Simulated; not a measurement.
# Rb3Al: one candidate structure, part 3 of 4

Where does Rb3Al go from the start given, A15 type (Pm-3n, No. 223)?

DFT PBE, scalar-relativistic, plane waves, PAW. Earlier steps stand in the parts before.

### 4 The relaxation (candidate A)

input.yaml reads:

```yaml
crystal:
  lattice:
    - [7.5785746143, 0.0, 0.0]
    - [0.0, 7.5785746143, 0.0]
    - [0.0, 0.0, 7.5785746143]
  atoms:
    - { symbol: Rb, position: [0.0, 0.5, 0.25] }
    - { symbol: Rb, position: [0.0, 0.5, 0.75] }
    - { symbol: Rb, position: [0.25, 0.0, 0.5] }
    - { symbol: Rb, position: [0.75, 0.0, 0.5] }
    - { symbol: Rb, position: [0.5, 0.75, 0.0] }
    - { symbol: Rb, position: [0.5, 0.25, 0.0] }
    - { symbol: Al, position: [0.0, 0.0, 0.0] }
    - { symbol: Al, position: [0.5, 0.5, 0.5] }
basis:
  ecutwfc: 420
kpoints:
  mp_grid: { grid: [6, 6, 6] }
hamiltonian:
  xc: pbe
scf:
  occupations: { method: gaussian, width: 0.1 }
output:
  forces: true
  stress: true
  eigenvalues: true
  write_density: true
  write_potential: true
  elf: true
  volumetric_format: npy
relax:
  adjacent_minimum: "off"
  f_tol: 0.01
  max_steps: 80
  cell: { stress_tol: 0.05 }
```

Launch:

```console
$ dft run input.yaml --threads 1 --pin off --max-ram 2560MiB --backend cpu --events-out ev --progress --plain --runs-dir out
```

The log of the run:

```text
Warning: RAYON_NUM_THREADS=1 ignored (pool sized by the plan → 1); use --threads N
Engine: dft, x86_64-unknown-linux-gnu
Pseudopotentials: kind: paw
Pseudopotential: Rb, paw, valence charge 9, recommended cutoff 420 eV (normal), Rb.paw
Pseudopotential: Al, paw, valence charge 3, recommended cutoff 420 eV (normal), Al.paw
Functional definition: PBE
  parameter kappa = 0.804
  parameter beta = 0.06672455060314922
  exchange = pbe_x(kappa = kappa, mu = beta*pi^2/3)
  correlation = pbe_c(beta = beta)
Crystal: 8 atoms, lattice volume = 435.274 Å³
Basis set: ecut = 420 eV, 8409 PW (Γ), exchange–correlation on 108×108×108 points (8 copies of the dense FFT grid, shifted against one another)
Bands: 38, of which v1, the nominal top of the filled ones, is band 30 counted from 1 (29 counted from 0)
Symmetry: 48 space group operations
Space group: Pm-3n (ITA 223), of the structure as read, at distance tolerance 7.6e-5 Å
k-points: 20 of 216
Non-local potential: Rb, projectors of the file, l = 0: 3, l = 1: 2, l = 2: 2
Non-local potential: Al, projectors of the file, l = 0: 2, l = 1: 2, l = 2: 1
PAW form: soft (Blöchl's): semilocal exchange-correlation on the pseudo side does not see the compensation charge
PAW one-centre angular grid: Rb, 110 points (default); XC on 64 Gauss nodes
PAW one-centre angular grid: Al, 110 points (default); XC on 64 Gauss nodes
Initial density: superposition of atomic densities (neutral atoms: chi_scale 0, normalization atom), corrected by the library's trained network
Initial wavefunctions: pseudopotential atomic-orbital guess
Functional: x = pbe(κ = 0.804, μ = 0.2195149727645171), c = pbe(β = 0.06672455060314922)
SCF iter   1: F=—  HF=-20676.277658 eV  |F-HF|=—  |Δ(HF+E_count)|=         —  Δρ=1.06e-3  dr2=9.11e-3  ethr=1.77e-3  ⟨swp⟩=10.4  Hψ=3659  notcnv=0
preconditioner: auto → Kerker (q_TF=auto, 1.961 Å⁻¹)  [metal: Δε(μ)=0.017 eV  Ē_g=3.001 eV  σ=0.100 eV  W_gap=0.10  n_scr=56 (ndim 8)  ℏωp=6.2 eV  f_vac=0.000  D(μ)=9.15/eV (n_scr^D=56)]
SCF iter   2: F=—  HF=-20676.279915 eV  |F-HF|=—  |Δ(HF+E_count)|=   2.26e-3  Δρ=7.30e-4  dr2=4.39e-3  ethr=1.52e-5  ⟨swp⟩=2.2  Hψ=1400  notcnv=0
SCF iter   3: F=—  HF=-20676.281850 eV  |F-HF|=—  |Δ(HF+E_count)|=   1.94e-3  Δρ=2.95e-4  dr2=6.29e-4  ethr=7.32e-6  ⟨swp⟩=2.0  Hψ=816  notcnv=0
SCF iter   4: F=—  HF=-20676.282033 eV  |F-HF|=—  |Δ(HF+E_count)|=   1.83e-4  Δρ=1.07e-4  dr2=8.47e-5  ethr=1.05e-6  ⟨swp⟩=2.0  Hψ=812  notcnv=0
SCF iter   5: F=—  HF=-20676.282412 eV  |F-HF|=—  |Δ(HF+E_count)|=   3.79e-4  Δρ=2.56e-5  dr2=2.31e-6  ethr=1.41e-7  ⟨swp⟩=3.0  Hψ=1371  notcnv=0
SCF iter   6: F=—  HF=-20676.282412 eV  |F-HF|=—  |Δ(HF+E_count)|=   8.65e-8  Δρ=5.39e-6  dr2=2.59e-7  ethr=3.85e-9  ⟨swp⟩=2.0  Hψ=1319  notcnv=0
SCF iter   7: F=-20676.282412 eV  HF=-20676.282412 eV  |F-HF|=1.64e-8  |Δ(HF+E_count)|=   1.46e-9  Δρ=2.21e-6  dr2=4.56e-8  ethr=1.67e-10  ⟨swp⟩=15.8  Hψ=5688  notcnv=0
SCF 1 converged in 7 iterations: F = -20676.282412 eV  dr2 = 4.56e-8
relax step   1: F+E_penalty+E_count = -20676.28241204 eV  Δ(F+E_penalty+E_count) = +0.000e0 eV  max|allowed force component| = 2.544e-17 eV/Å  Δτ_max = 0.0000 Å  P = +0.127 GPa  Ω = 435.274 Å³  (7 SCF iters, dr2 threshold 1.00e-7 eV, accepted)
Crystal: 8 atoms, lattice volume = 437.144 Å³
Initial density: handed on by an earlier stage of this run
Initial wavefunctions: those handed on with the density
iter 1 solved again at ethr=8.22e-8 eV; its pass at ethr=3.10e-3 eV (dr2=4.93e-5 eV) is discarded
SCF iter   1: F=—  HF=-20676.283352 eV  |F-HF|=—  |Δ(HF+E_count)|=         —  Δρ=4.70e-5  dr2=4.76e-5  ethr=8.22e-8  ⟨swp⟩=3.8  Hψ=4202  notcnv=0
preconditioner: auto → Kerker (q_TF=auto, 1.960 Å⁻¹)  [metal: Δε(μ)=0.035 eV  Ē_g=2.991 eV  σ=0.100 eV  W_gap=0.19  n_scr=56 (ndim 8)  ℏωp=6.2 eV  f_vac=0.000  D(μ)=8.97/eV (n_scr^D=56)]
SCF iter   2: F=—  HF=-20676.283434 eV  |F-HF|=—  |Δ(HF+E_count)|=   8.23e-5  Δρ=3.20e-5  dr2=2.33e-5  ethr=7.93e-8  ⟨swp⟩=1.0  Hψ=760  notcnv=0
SCF iter   3: F=—  HF=-20676.283705 eV  |F-HF|=—  |Δ(HF+E_count)|=   2.71e-4  Δρ=9.96e-6  dr2=8.30e-7  ethr=3.88e-8  ⟨swp⟩=2.0  Hψ=882  notcnv=0
SCF iter   4: F=—  HF=-20676.283705 eV  |F-HF|=—  |Δ(HF+E_count)|=   1.43e-7  Δρ=2.15e-6  dr2=5.12e-8  ethr=1.38e-9  ⟨swp⟩=2.0  Hψ=918  notcnv=0
SCF iter   5: F=-20676.283705 eV  HF=-20676.283705 eV  |F-HF|=9.28e-10  |Δ(HF+E_count)|=   2.20e-8  Δρ=6.76e-7  dr2=6.00e-9  ethr=6.72e-11  ⟨swp⟩=11.4  Hψ=5455  notcnv=0
SCF 2 converged in 5 iterations: F = -20676.283705 eV  dr2 = 6.00e-9
relax step   2: F+E_penalty+E_count = -20676.28370522 eV  Δ(F+E_penalty+E_count) = -1.293e-3 eV  max|allowed force component| = 3.715e-17 eV/Å  Δτ_max = 0.0000 Å  P = +0.102 GPa  Ω = 437.144 Å³  energy of the carried Pulay correction = -4.172e-5 eV  (5 SCF iters, dr2 threshold 4.03e-8 eV, accepted)
Crystal: 8 atoms, lattice volume = 444.869 Å³
Basis set: ecut = 420 eV, 8709 PW (Γ), exchange–correlation on 108×108×108 points (8 copies of the dense FFT grid, shifted against one another)
iter 1 solved again at ethr=1.30e-6 eV; its pass at ethr=3.10e-3 eV (dr2=7.77e-4 eV) is discarded
SCF iter   1: F=—  HF=-20676.285806 eV  |F-HF|=—  |Δ(HF+E_count)|=         —  Δρ=1.92e-4  dr2=8.11e-4  ethr=1.30e-6  ⟨swp⟩=3.9  Hψ=4228  notcnv=0
preconditioner: auto → Kerker (q_TF=auto, 1.954 Å⁻¹)  [metal: Δε(μ)=0.043 eV  Ē_g=2.972 eV  σ=0.100 eV  W_gap=0.23  n_scr=56 (ndim 8)  ℏωp=6.1 eV  f_vac=0.000  D(μ)=8.95/eV (n_scr^D=56)]
SCF iter   2: F=—  HF=-20676.285717 eV  |F-HF|=—  |Δ(HF+E_count)|=   8.94e-5  Δρ=1.32e-4  dr2=4.11e-4  ethr=1.30e-6  ⟨swp⟩=1.0  Hψ=760  notcnv=0
SCF iter   3: F=—  HF=-20676.285647 eV  |F-HF|=—  |Δ(HF+E_count)|=   6.98e-5  Δρ=4.18e-5  dr2=1.56e-5  ethr=6.85e-7  ⟨swp⟩=2.0  Hψ=882  notcnv=0
SCF iter   4: F=—  HF=-20676.286029 eV  |F-HF|=—  |Δ(HF+E_count)|=   3.82e-4  Δρ=1.04e-5  dr2=1.47e-6  ethr=2.59e-8  ⟨swp⟩=2.0  Hψ=918  notcnv=0
SCF iter   5: F=—  HF=-20676.286030 eV  |F-HF|=—  |Δ(HF+E_count)|=   4.32e-7  Δρ=3.40e-6  dr2=1.47e-7  ethr=2.45e-9  ⟨swp⟩=2.9  Hψ=1343  notcnv=0
SCF iter   6: F=-20676.286030 eV  HF=-20676.286030 eV  |F-HF|=8.90e-9  |Δ(HF+E_count)|=   1.61e-8  Δρ=1.16e-6  dr2=1.33e-8  ethr=4.32e-11  ⟨swp⟩=12.6  Hψ=5598  notcnv=0
SCF 3 converged in 6 iterations: F = -20676.286030 eV  dr2 = 1.33e-8
relax step   3: F+E_penalty+E_count = -20676.28602958 eV  Δ(F+E_penalty+E_count) = -2.324e-3 eV  max|allowed force component| = 4.792e-17 eV/Å  Δτ_max = 0.0000 Å  P = +0.003 GPa  Ω = 444.869 Å³  energy of the carried Pulay correction = -2.122e-4 eV  (6 SCF iters, dr2 threshold 2.59e-8 eV, accepted)
Initial wavefunctions: pseudopotential atomic-orbital guess (no wavefunctions were taken with the density)
iter 1 solved again at ethr=2.23e-7 eV; its pass at ethr=3.10e-3 eV (dr2=1.34e-4 eV) is discarded
SCF iter   1: F=—  HF=-20676.285876 eV  |F-HF|=—  |Δ(HF+E_count)|=         —  Δρ=4.67e-6  dr2=2.47e-8  ethr=2.23e-7  ⟨swp⟩=4.8  Hψ=6380  notcnv=0
eigensolver tolerance schedule: the retry pair's looser diagonalisation over-reported the residual by 5434.86 of it (diagonalisation noise at 0.64 of the residual, at the tolerance the schedule requests for it); recorded, not acted on — ethr = c·dr2/N_el stays at c = 1.0e-1
preconditioner: auto → Kerker (q_TF=auto, 1.954 Å⁻¹)  [metal: Δε(μ)=0.043 eV  Ē_g=2.977 eV  σ=0.100 eV  W_gap=0.23  n_scr=56 (ndim 8)  ℏωp=6.1 eV  f_vac=0.000  D(μ)=9.01/eV (n_scr^D=56)]
SCF iter   2: F=—  HF=-20676.286263 eV  |F-HF|=—  |Δ(HF+E_count)|=   3.87e-4  Δρ=2.53e-6  dr2=1.35e-8  ethr=4.11e-11  ⟨swp⟩=3.1  Hψ=1601  notcnv=0
SCF iter   3: F=—  HF=-20676.286263 eV  |F-HF|=—  |Δ(HF+E_count)|=   2.26e-7  Δρ=5.21e-7  dr2=2.52e-9  ethr=2.25e-11  ⟨swp⟩=3.0  Hψ=1388  notcnv=0
SCF iter   4: F=—  HF=-20676.286263 eV  |F-HF|=—  |Δ(HF+E_count)|=  8.84e-10  Δρ=3.30e-7  dr2=1.06e-9  ethr=4.20e-12  ⟨swp⟩=1.9  Hψ=812  notcnv=0
SCF iter   5: F=-20676.286263 eV  HF=-20676.286263 eV  |F-HF|=1.82e-11  |Δ(HF+E_count)|=   1.30e-9  Δρ=6.93e-8  dr2=6.10e-11  ethr=1.00e-12  ⟨swp⟩=9.1  Hψ=4763  notcnv=0
SCF 4 converged in 5 iterations: F = -20676.286263 eV  dr2 = 6.10e-11
relax step   4: F+E_penalty+E_count = -20676.28626330 eV  Δ(F+E_penalty+E_count) = -2.337e-4 eV  max|allowed force component| = 4.734e-17 eV/Å  Δτ_max = 0.0000 Å  P = +0.004 GPa  Ω = 444.869 Å³  stress off target by 3.67e-3 GPa  SCF on the basis re-selected at this cell (its energy is not comparable with the rows above)  (5 SCF iters)
basis re-selected at this cell: Δ(F+E_penalty+E_count) = -2.337e-4 eV, ΔP = +0.001 GPa vs the last step (what re-selecting the basis moved, of the pressure what is left beyond the Pulay correction that the steps carried, after the strain that the cell walked since its last selection, with what the two solves' SCF thresholds leave and, on support functions, any second-order correction that the steps lacked; it is no measure of the basis error at this ecutwfc). This SCF's stress stands 3.67e-3 GPa from its target on what of the cell is left free (relax.cell.stress_tol is 5.00e-2 GPa) and its largest allowed force component is 4.73e-17 eV/Å (relax.f_tol is 1.00e-2 eV/Å): within both
SCF converged after 5 iterations
Free energy (F): -20676.286263 eV
Harris-Foulkes:  -20676.286263 eV  (|F-HF|=1.82e-11)
Internal energy: -20676.241206 eV  (E = F + TS)
E sigma→0 (E₀):  -20676.263735 eV
Entropy (-TS):   -0.045057 eV (-5.632 meV/atom)
Fermi energy:    3.270246 eV
--- Per-component energies (eV) ---
  E_band       = -623.981754
  E_kinetic    = 1184.074546
  E_local      = -3890.120560  (includes V_loc(G=0)·N_el)
  E_nonlocal   = 1063.708972
  E_hartree    = 1056.038358
  E_xc         = -852.160638
  E_vxc        = -865.011484  (∫ρ·V_xc dr)
  E_paw        = -16642.238950  (= ΣΔE_a)
  E_vpaw       = -228.709737  (= ΣTr[D̂ρ^β])
  E_aug_tail   = -0.000009  (compensation charges beyond the density's cutoff)
  E_ewald      = -2595.542924
  E_smearing   = -0.045057  (= −TS)
  E_closure    = -0.000000  (closes the sum)
  Σ components = -20676.286263   (vs F -20676.286263, Δ=0.00e0)
--- Forces (eV/Å), atoms counted from 1 ---
  atom   1  Rb    -0.00000000    -0.00000000    -0.00000000
  atom   2  Rb     0.00000000     0.00000000     0.00000000
  atom   3  Rb     0.00000000    -0.00000000     0.00000000
  atom   4  Rb    -0.00000000     0.00000000    -0.00000000
  atom   5  Rb     0.00000000     0.00000000    -0.00000000
  atom   6  Rb    -0.00000000     0.00000000     0.00000000
  atom   7  Al     0.00000000     0.00000000     0.00000000
  atom   8  Al    -0.00000000    -0.00000000     0.00000000
  max |Σ_I F_I| component: 2.60e-17 eV/Å
--- Stress (GPa, compression-positive) ---
        0.003666      -0.000000      -0.000000
       -0.000000       0.003666       0.000000
       -0.000000       0.000000       0.003666
  P = ⅓ Tr σ = 0.0037 GPa (0.037 kbar)
--- Band table (eV; the first three rows and the last of 20) ---
  k-point 0: bands = ["-25.3200", "-25.3086", "-25.3086", "-25.2665", "-25.2665", "-25.2665", "-9.8113", "-9.8113", "-9.7561", "-9.4593", "-9.4593", "-9.4593", "-9.3292", "-9.3292", "-9.3292", "-9.3228", "-9.3228", "-9.3228", "-9.2900", "-9.2900", "-9.2900", "-9.1956", "-9.1956", "-9.1956", "-1.1809", "-0.7969", "2.9426", "2.9426", "2.9426", "3.2076", "3.4489", "3.4489", "3.4489", "3.9304", "3.9304", "5.0123", "5.0123", "5.0123"]
  k-point 1: bands = ["-25.3186", "-25.3092", "-25.3065", "-25.2696", "-25.2665", "-25.2665", "-9.8097", "-9.7946", "-9.7391", "-9.4580", "-9.4580", "-9.4492", "-9.3413", "-9.3413", "-9.3317", "-9.3266", "-9.3088", "-9.3088", "-9.2931", "-9.2931", "-9.2927", "-9.2384", "-9.1958", "-9.1958", "-1.1409", "-0.8065", "2.7447", "2.7960", "2.9762", "2.9762", "3.4363", "3.4363", "3.8748", "4.1483", "4.1514", "4.9865", "4.9865", "5.0802"]
  k-point 2: bands = ["-25.3158", "-25.3107", "-25.2996", "-25.2779", "-25.2665", "-25.2665", "-9.8049", "-9.7907", "-9.6484", "-9.4558", "-9.4558", "-9.4227", "-9.3628", "-9.3493", "-9.3493", "-9.3462", "-9.3195", "-9.3022", "-9.3022", "-9.2999", "-9.2938", "-9.2938", "-9.1961", "-9.1961", "-1.0398", "-0.8445", "2.4529", "2.4578", "3.0535", "3.0535", "3.4026", "3.4026", "4.2760", "4.5292", "4.6795", "4.9654", "4.9654", "5.1224"]
  k-point 19: bands = ["-25.2896", "-25.2896", "-25.2896", "-25.2896", "-25.2896", "-25.2896", "-9.5166", "-9.5166", "-9.5166", "-9.5166", "-9.5166", "-9.5166", "-9.4336", "-9.4336", "-9.3407", "-9.3407", "-9.3407", "-9.3407", "-9.3407", "-9.3407", "-9.3097", "-9.3097", "-9.3097", "-9.3097", "-0.8059", "-0.8059", "2.7198", "2.7198", "2.7198", "2.7198", "2.7198", "2.7198", "5.0824", "5.0824", "5.0824", "5.0824", "5.0824", "5.0824"]
--- Relaxed structure (3 steps of the walk, 3 accepted, 1 SCFs on fresh bases) ---
  F+E_penalty+E_count = -20676.28626330 eV   max|allowed force component| = 4.734e-17 eV/Å   (the final SCF, on the basis selected at the relaxed cell)
  cell:  # Å, volume = 444.8686 Å³
    - [7.633855284793348, 5.7777898331617076e-34, 4.975319023000359e-34]
    - [5.7777898331617076e-34, 7.633855284793348, 1.6049416203226965e-35]
    - [-7.864213939581212e-34, 1.6049416203226965e-35, 7.633855284793348]
  atoms:
    - { symbol: Rb, position: [4.83108402001176e-35, 0.5000000000000001, 0.25000000000000006] }
    - { symbol: Rb, position: [-1.5499176403928142e-34, 0.5000000000000001, 0.7500000000000001] }
    - { symbol: Rb, position: [0.25000000000000006, 3.643166784954073e-35, 0.5000000000000001] }
    - { symbol: Rb, position: [0.7500000000000001, 3.3784498523506893e-35, 0.5000000000000001] }
    - { symbol: Rb, position: [0.5000000000000001, 0.7500000000000001, 1.2176978899755668e-35] }
    - { symbol: Rb, position: [0.5000000000000001, 0.25000000000000006, 1.1118111169342136e-35] }
    - { symbol: Al, position: [4.301650154804993e-35, -3.1071149964322217e-35, 5.294338652067688e-37] }
    - { symbol: Al, position: [0.5000000000000001, 0.5000000000000001, 0.5000000000000001] }
```

Wall time 49 s (1 thread of Intel Xeon 6975P-C (Granite Rapids), shared host); peak memory 0.69 GiB.

Relaxation path:

```
step  energy from step 1 (eV/cell)  largest force component (eV/Å)  pressure (GPa)  volume (Å³)
   1                        0.0000                          0.0000            0.13       435.27
   2                       -0.0013                          0.0000            0.10       437.14
   3                       -0.0036                          0.0000            0.00       444.87
   4                       -0.0039                          0.0000            0.00       444.87
```

Step 1 is the start. Step 4 repeats the geometry before it on a plane-wave basis chosen anew for that cell, so its energy need not be comparable with the rows above.

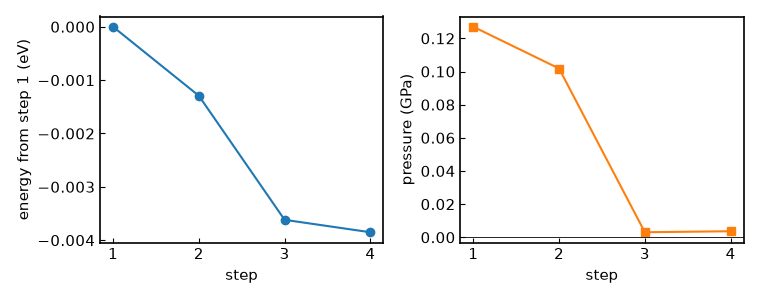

Energy and pressure along the relaxation.

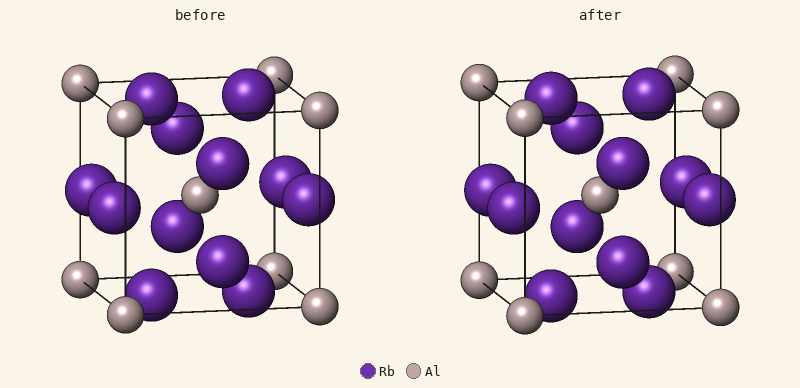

Before and after, at one scale. The change is too small to see at this scale.

|  | before | after | change |
| --- | --- | --- | --- |
| a (Å) | 7.579 | 7.634 | +0.7 % |
| b (Å) | 7.579 | 7.634 | +0.7 % |
| c (Å) | 7.579 | 7.634 | +0.7 % |
| volume (Å³/atom) | 54.41 | 55.61 | +2.2 % |
| shortest distance (Å) | 3.789 | 3.817 | +0.7 % |
| space group (0.01 Å) | Pm-3n | Pm-3n | same |

Forces and stress were held to the start's 48 operations: a distortion of lower symmetry was not tested.

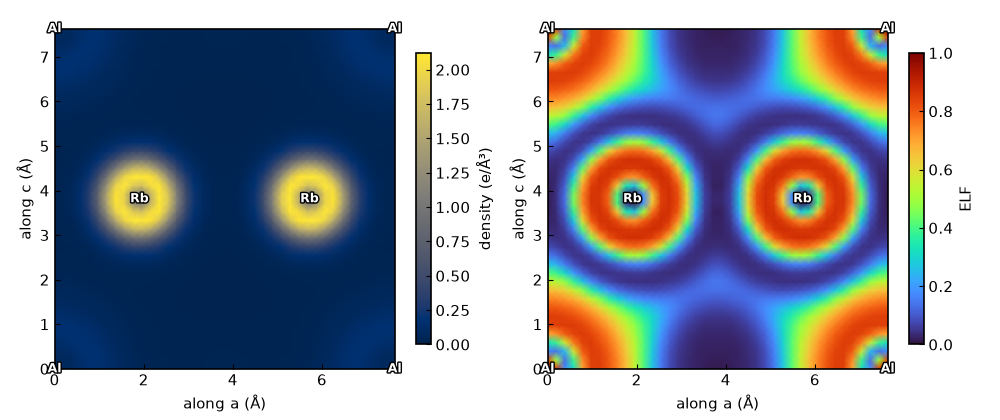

Density (left) and ELF (right) in a lattice plane of the grid's cell (edges 7.63 and 7.63 Å, at 0.000 of the third edge), which holds Rb and Al. Only atoms in the plane are labelled. Both are smooth fields of the valence electrons: close to the nuclei they are not physical.

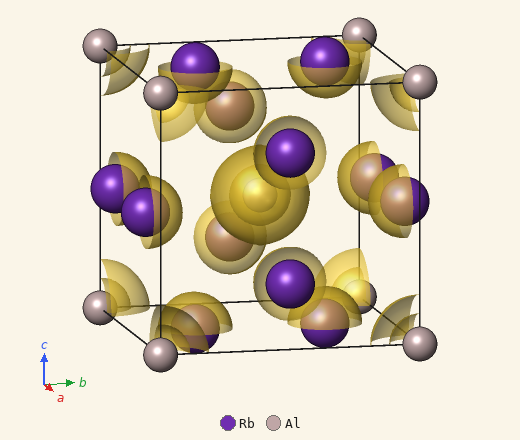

Surface of ELF = 0.79, drawn in one cell.

Outside the cores ELF peaks at 0.86 in the shell around Al, 1.1 Å from Al; 0.85 beside Al, off the lines to its neighbours, 1.1 Å from Al.

### 5 Reference for the rattle test (candidate A)

input.yaml reads:

```yaml
crystal:
  lattice:
    - [7.6338552848, 0.0, 0.0]
    - [0.0, 7.6338552848, 0.0]
    - [0.0, 0.0, 7.6338552848]
  atoms:
    - { symbol: Rb, position: [0.0, 0.5, 0.25] }
    - { symbol: Rb, position: [1.0, 0.5, 0.75] }
    - { symbol: Rb, position: [0.25, 0.0, 0.5] }
    - { symbol: Rb, position: [0.75, 0.0, 0.5] }
    - { symbol: Rb, position: [0.5, 0.75, 0.0] }
    - { symbol: Rb, position: [0.5, 0.25, 0.0] }
    - { symbol: Al, position: [0.0, 0.0, 0.0] }
    - { symbol: Al, position: [0.5, 0.5, 0.5] }
basis:
  ecutwfc: 420
kpoints:
  mp_grid: { grid: [4, 4, 4] }
hamiltonian:
  xc: pbe
scf:
  occupations: { method: gaussian, width: 0.1 }
output:
  forces: true
  stress: true
  eigenvalues: true
```

Launch:

```console
$ dft run input.yaml --threads 1 --pin off --max-ram 2560MiB --backend cpu --events-out ev --progress --plain --runs-dir out
```

The log of the run, shortened:

```text
Warning: RAYON_NUM_THREADS=1 ignored (pool sized by the plan → 1); use --threads N
[...]
[... 4 set-up lines as earlier in the session ...]
[...]
Crystal: 8 atoms, lattice volume = 444.869 Å³
[...]
  atom   5  Rb    -0.00000000     0.00000000     0.00000000
  atom   6  Rb     0.00000000     0.00000000     0.00000000
  atom   7  Al     0.00000000     0.00000000     0.00000000
  atom   8  Al     0.00000000     0.00000000     0.00000000
[...]
--- Stress (GPa, compression-positive) ---
       -0.003871       0.000000       0.000000
        0.000000      -0.003871       0.000000
        0.000000       0.000000      -0.003871
  P = ⅓ Tr σ = -0.0039 GPa (-0.039 kbar)
--- Band table (eV; the first three rows and the last of 10) ---
[...]
```

Run time: 4.8 s. Hardware: 1 thread of Intel Xeon 6975P-C (Granite Rapids), shared host; peak memory 0.59 GiB.

(Part 3 of 4 ends here.)
